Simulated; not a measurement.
**Single-point calculation, with input and output: Yb**

The run: single-point calculation of Yb (Fm-3m, 1 atom in the cell). Method and program: DFT, LDA, plane waves, PAW, no spin polarisation.

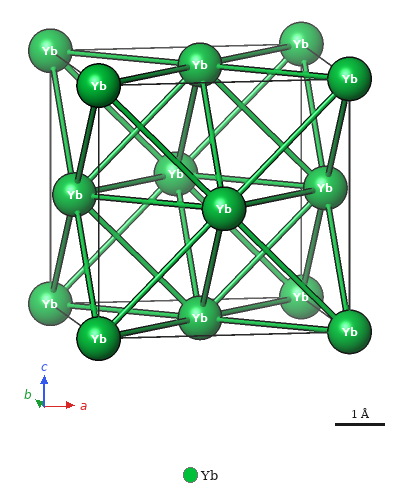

**Figure 1.** The structure as given in the input (ball-and-stick view of the cell 4 times as large as that of the calculation, set on its symmetry axes, seen slightly off an axis). An atom can appear more than once, as a periodic image.

**Input file**
```yaml
crystal:
  lattice:
    - [0.0, 2.6117892291, 2.6117892291]
    - [2.6117892291, 0.0, 2.6117892291]
    - [2.6117892291, 2.6117892291, 0.0]
  atoms:
    - { symbol: Yb, position: [0.0, 0.0, 0.0] }
basis:
  precision: f64
kpoints:
  mp_grid: { grid: [14, 14, 14] }
hamiltonian:
  xc: lda
scf:
  occupations: { method: gaussian, width: 0.1 }
  eigensolver: { kind: davidson }
output:
  forces: true
  eigenvalues: true
  stress: true
```

Run as:
```bash
dft run input.yaml --threads 4 --pin off --max-ram 10240MiB --backend cpu --events-out ev --progress --plain --runs-dir out
```

**Output**
```
Engine: dft, x86_64-unknown-linux-gnu
Pseudopotentials: kind: paw
Pseudopotential: Yb, paw, valence charge 24, recommended cutoff 420 eV (normal), Yb.paw
Functional definition: SPW92
  exchange = slater_x
  correlation = pw_c
Crystal: 1 atoms, lattice volume = 35.632 Å³
Basis set: ecut = 420 eV, 725 PW (Γ)
Bands: 16, of which v1, the nominal top of the filled ones, is band 12 counted from 1 (11 counted from 0)
Symmetry: 48 space group operations
Space group: Fm-3m (ITA 225), of the structure as read, at distance tolerance 3.3e-5 Å
k-points: 104 of 2744
Non-local potential: Yb, projectors of the file, l = 0: 3, l = 1: 2, l = 2: 2, l = 3: 3
PAW form: soft (Blöchl's): semilocal exchange-correlation on the pseudo side does not see the compensation charge
PAW frozen core: Yb, regenerated for the run's functional, and the local potential with it (the file was generated under x = pbe(κ = 0.804, μ = 0.2195149727645171), c = pbe(β = 0.06672455060314922))
PAW one-centre angular grid: Yb, 590 points (default); XC on 64 Gauss nodes
Initial density: superposition of atomic densities (neutral atoms: chi_scale 0, normalization atom), corrected by the library's trained network
Initial wavefunctions: pseudopotential atomic-orbital guess
Functional: x = slater, c = lda
SCF iter   1: F=—  HF=-13560.641679 eV  |F-HF|=—  |Δ(HF+E_count)|=         —  Δρ=2.13e-2  dr2=1.32e-1  ethr=1.77e-3  ⟨swp⟩=5.6  Hψ=7017  notcnv=0
preconditioner: auto → Kerker (q_TF=auto, 2.554 Å⁻¹)  [metal: Δε(μ)=0.036 eV  Ē_g=9.990 eV  σ=0.100 eV  W_gap=0.20  n_scr=14 (ndim 8)  ℏωp=29.2 eV  f_vac=0.000  D(μ)=0.82/eV (n_scr^D=0)]
iter 2 solved again at ethr=5.50e-5 eV; its pass at ethr=5.51e-4 eV (dr2=1.32e-2 eV) is discarded
SCF iter   2: F=—  HF=-13560.622695 eV  |F-HF|=—  |Δ(HF+E_count)|=   1.90e-2  Δρ=4.73e-3  dr2=8.66e-3  ethr=5.50e-5  ⟨swp⟩=3.2  Hψ=6880  notcnv=0  defer=6
eigensolver tolerance schedule: the retry pair's looser diagonalisation over-reported the residual by 0.52 of it (diagonalisation noise at 0.62 of the residual, at the tolerance the schedule requests for it); recorded, not acted on — ethr = c·dr2/N_el stays at c = 1.0e-1
SCF iter   3: F=—  HF=-13560.621627 eV  |F-HF|=—  |Δ(HF+E_count)|=   1.07e-3  Δρ=2.47e-3  dr2=3.22e-3  ethr=3.61e-5  ⟨swp⟩=2.1  Hψ=2970  notcnv=0  defer=6
SCF iter   4: F=—  HF=-13560.620629 eV  |F-HF|=—  |Δ(HF+E_count)|=   9.98e-4  Δρ=6.47e-4  dr2=2.51e-4  ethr=1.34e-5  ⟨swp⟩=2.8  Hψ=3379  notcnv=0
SCF iter   5: F=—  HF=-13560.620700 eV  |F-HF|=—  |Δ(HF+E_count)|=   7.10e-5  Δρ=4.12e-4  dr2=5.69e-5  ethr=1.05e-6  ⟨swp⟩=4.2  Hψ=3624  notcnv=0
SCF iter   6: F=—  HF=-13560.620709 eV  |F-HF|=—  |Δ(HF+E_count)|=   9.12e-6  Δρ=1.01e-4  dr2=3.97e-6  ethr=2.37e-7  ⟨swp⟩=4.0  Hψ=3387  notcnv=0
SCF iter   7: F=—  HF=-13560.620711 eV  |F-HF|=—  |Δ(HF+E_count)|=   2.07e-6  Δρ=3.95e-5  dr2=6.35e-7  ethr=1.65e-8  ⟨swp⟩=4.8  Hψ=4637  notcnv=0
SCF iter   8: F=-13560.620711 eV  HF=-13560.620711 eV  |F-HF|=3.75e-8  |Δ(HF+E_count)|=   5.60e-8  Δρ=1.49e-5  dr2=8.92e-8  ethr=2.65e-9  ⟨swp⟩=2.3  Hψ=2971  notcnv=0
the search or the solves at the SCF's close may have found levels that the self-consistency loop had missed (the run counts none). By its estimate they hold under 1e-12 electrons; where the run keeps them, the occupations were computed again with them
SCF 1 converged in 8 iterations: F = -13560.620711 eV  dr2 = 8.92e-8
  Residual-converged pass: ⟨swp⟩=4.1  Hψ=5359  notcnv=0  max |occ|·‖R‖ = 6.6e-6 eV (tolerance 6.7e-6 eV)  dr2=7.83e-8  dr2_onsite=8.38e-8  max |Δocc| = 1.1e-8
  greatest PAW one-centre occupation: 0.997 electrons in one spin orbital (limit 2), on the Yb atom at site 0 (counted from 0), in its partial waves of l = 0
SCF converged after 8 iterations
Free energy (F): -13560.620711 eV
Harris-Foulkes:  -13560.620711 eV  (|F-HF|=3.75e-8)
Internal energy: -13560.615709 eV  (E = F + TS)
E sigma→0 (E₀):  -13560.618210 eV
Entropy (-TS):   -0.005002 eV (-5.002 meV/atom)
Fermi energy:    10.484705 eV
--- Per-component energies (eV) ---
  E_band       = -4.818041
  E_kinetic    = 353.699838
  E_local      = -6284.754580  (includes V_loc(G=0)·N_el)
  E_nonlocal   = 561.808347
  E_hartree    = 2728.656324
  E_xc         = -160.808268
  E_vxc        = -201.537991  (∫ρ·V_xc dr)
  E_paw        = -7121.392277  (= ΣΔE_a)
  E_vpaw       = 108.626069  (= ΣTr[D̂ρ^β])
  E_aug_tail   = 0.000002  (compensation charges beyond the density's cutoff)
  E_ewald      = -3640.008860
  E_core_change = 2.183765  (= ΣΔE_core)
  E_smearing   = -0.005002  (= −TS)
  E_closure    = -0.000000  (closes the sum)
  Σ components = -13560.620711   (vs F -13560.620711, Δ=0.00e0)
--- Forces (eV/Å), atoms counted from 1 ---
  atom   1  Yb    -0.00000000     0.00000000     0.00000000
  max |Σ_I F_I| component: 6.41e-31 eV/Å
--- Stress (GPa, compression-positive) ---
       -3.207841      -0.000000       0.000000
        0.000000      -3.207841       0.000000
        0.000000       0.000000      -3.207841
  P = ⅓ Tr σ = -3.2078 GPa (-32.078 kbar)
--- Band table (eV; the first three rows and the last of 104) ---
  k-point 0: bands = ["-41.1232", "-13.3344", "-13.3344", "-13.3344", "5.2649", "9.9557", "10.0585", "10.0585", "10.0585", "10.1643", "10.1643", "10.1643", "13.2431", "13.2431", "13.2431", "15.3731"]
  k-point 1: bands = ["-41.1223", "-13.3529", "-13.3368", "-13.3368", "5.3856", "9.9569", "10.0563", "10.0614", "10.0614", "10.1573", "10.1573", "10.1645", "13.0871", "13.3060", "13.3060", "15.2988"]
  k-point 2: bands = ["-41.1199", "-13.4042", "-13.3437", "-13.3437", "5.7372", "9.9607", "10.0502", "10.0695", "10.0695", "10.1392", "10.1392", "10.1650", "12.6971", "13.4485", "13.4485", "15.1640"]
  k-point 103: bands = ["-41.0998", "-13.5918", "-13.5459", "-13.4683", "9.9538", "10.0295", "10.0618", "10.0625", "10.0775", "10.0884", "10.1100", "10.4126", "11.0849", "11.4604", "13.3944", "17.4285"]
```

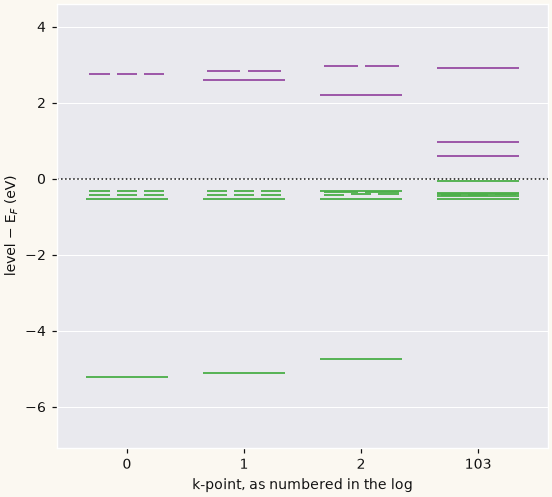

**Figure 2.** Kohn–Sham levels near the Fermi level (dotted) at the few k-points that the log prints; levels within 0.02 eV of each other stand side by side. Among these points the highest filled and lowest empty levels are 0.67 eV apart; the gap on the full mesh, 0.02 eV, has an edge at a point that isn't printed.

**Summary**

```csv
quantity,value
outcome,converged
space group (tolerance 0.01 Å),Fm-3m (225)
electrons treated,24
free energy,−13560.6207 eV
Fermi energy,10.485 eV
gap on the k-point mesh,0.02 eV
pressure,−3.21 GPa
largest force (length of the vector),under 0.001 eV/Å
hardware,"4 threads of Intel Xeon (Granite Rapids), 32 GiB of memory available, shared host"
wall time,0.93 s (CPU time 2.8 s)
peak memory,0.36 GiB
```

Settings chosen away from the usual ones: scf.eigensolver.kind set to davidson; basis.precision set to f64; hamiltonian.xc set to lda (from pbe); basis.ecutwfc removed.
